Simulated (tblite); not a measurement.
# Frequency calculation, with input and output: C$_{2}$H$_{8}$Si

- system: C$_{2}$H$_{8}$Si (dimethylsilane), SMILES C[SiH2]C
- method: GFN2-xTB harmonic vibrations, gas phase (tblite 0.8.0)

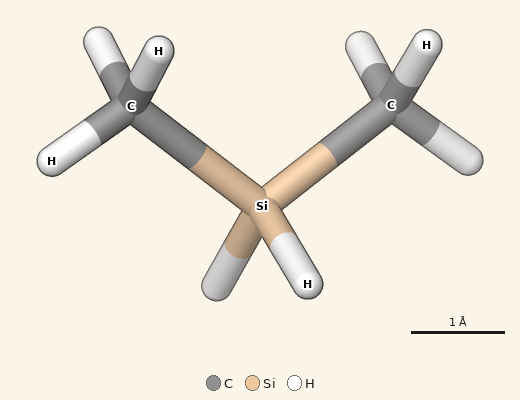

*The input geometry (stick view, seen at a tilt).*

Bond lengths as drawn: C–H 1.09 Å, C–Si 1.90 Å and H–Si 1.47 Å.

Input file
```
{"job": {"kind": "ir", "xc": "GFN2-xTB", "basis": "xTB"}, "charge": 0, "multiplicity": 1}
C      1.474774     0.553043    -0.188595
Si     0.126045    -0.736094     0.163463
C     -1.582778     0.080102     0.022873
H      2.464339     0.113096    -0.109331
H      1.427529     1.380482     0.513675
H      1.379151     0.967147    -1.188517
H      0.302467    -1.273562     1.519838
H      0.233757    -1.831124    -0.810560
H     -2.376877    -0.650582     0.144103
H     -1.722096     0.843268     0.783688
H     -1.719268     0.554653    -0.945005
```

The first line tells a small driver script what to run in tblite; the rest is the geometry in Å.

Command:
```bash
OMP_NUM_THREADS=1 python <driver script> task.json out
```

Log
```
mode    cm-1     km/mol
  1     114.0      0.00
  2     130.7      0.10
  3     187.7      2.25
  4     446.8     48.95
  5     568.9      0.01
  6     669.2    133.50
  7     701.9     14.46
  8     765.2      6.82
  9     780.1    115.86
 10     806.0      0.10
 11     845.6    205.66
 12     846.9    163.40
 13     848.1    291.17
 14    1374.1     12.32
 15    1377.0      5.47
 16    1488.0      0.00
 17    1491.6      0.07
 18    1492.0      0.08
 19    1496.8      0.14
 20    2204.9    508.37
 21    2216.7    189.73
 22    3032.7      3.49
 23    3034.1     16.24
 24    3036.4     73.18
 25    3039.4     36.64
 26    3043.2     20.53
 27    3046.1     26.26
ZPE 233.775  H(298)-E 251.916  G(298)-E 160.047 kJ/mol  S 308.13 J/(mol K)
```

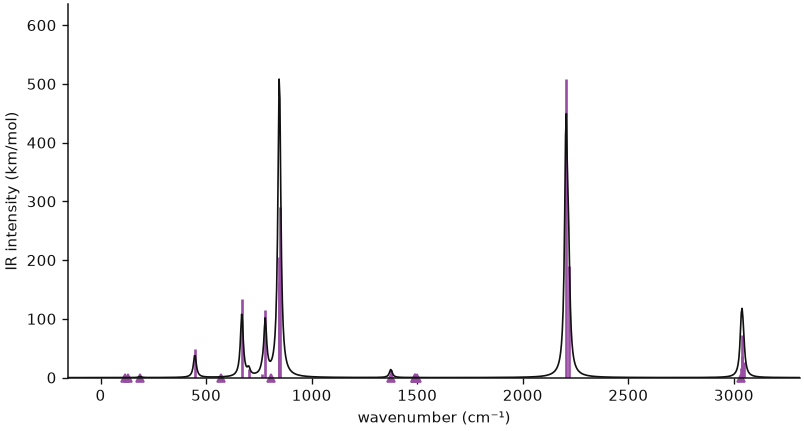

*Harmonic infrared spectrum, unscaled: sticks (degenerate modes added up, dark ones marked on the axis) with a Lorentzian envelope of 16 cm⁻¹ full width, scaled to the tallest stick.*

27 modes from 114 to 3046 cm⁻¹, none imaginary. The strongest line is at 2205 cm⁻¹ (508 km/mol).

Key numbers

- outcome: converged
- total energy: −274.1691 eV
- zero-point energy: 55.8730 kcal/mol
- hardware: 1 CPU thread, shared host
- peak memory: 0.19 GiB

Cost: the GFN2-xTB harmonic vibrations run behind this (11 atoms in its input) took 0.14 s of wall time on one thread of AMD EPYC 9R45. The machine was shared with other jobs, which can slow a run.
